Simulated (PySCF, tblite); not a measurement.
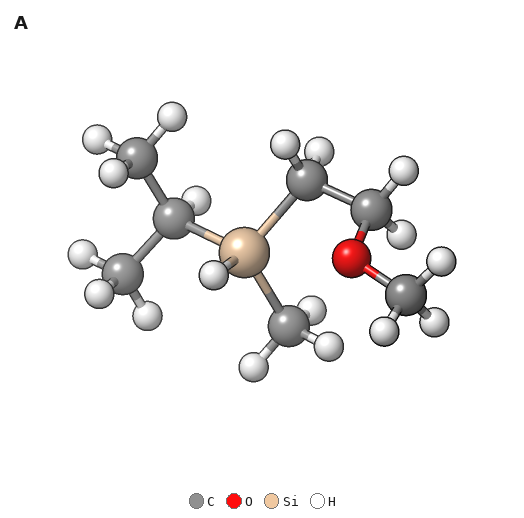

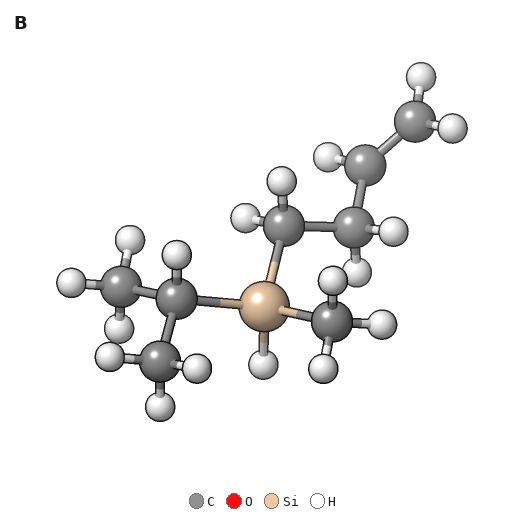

Two related species, optimised with GFN2-xTB; properties computed with PySCF 2.14.0. Both: charge 0, singlet.

### What are A and B?

A is C7H18OSi (COCC[Si@H](C)C(C)C), B is C8H18Si (C=CCC[Si@@H](C)C(C)C).

Compare them. With PBE0/pcSseg-1: dipole moment (D), HOMO–LUMO gap (eV), HOMO energy (Kohn–Sham orbital) (eV), shielding of Si (ppm), Hirshfeld charge of Si (e), IAO charge of Si (e). With GFN2-xTB: mean Si–C length (Å), mean Si–H length (Å).

```
                            quantity      A      B
                   dipole moment (D)   1.71   0.51
                  HOMO–LUMO gap (eV)   8.66   7.80
HOMO energy (Kohn–Sham orbital) (eV)  −7.45  −7.29
               shielding of Si (ppm)  358.7  353.4
          Hirshfeld charge of Si (e)   0.36   0.37
                IAO charge of Si (e)   0.91   0.90
                mean Si–C length (Å)  1.911  1.908
                mean Si–H length (Å)  1.469  1.477
```

Each is one conformer, and GFN2-xTB frequency runs at these geometries show minima.

The geometry is semi-empirical. Around Si such bond lengths and angles can be off by a tenth of an ångström or more and by several degrees, and values that hang on the shape move with them.

Wall-clock times with 27 atoms in the input: PBE0/pcSseg-1 NMR shielding in PySCF (2 runs), 1.9 to 2.2 min each. They ran on one thread of Arm Neoverse N1. Each time covers all that its run computed. The hosts were shared with other jobs, which can slow a run.
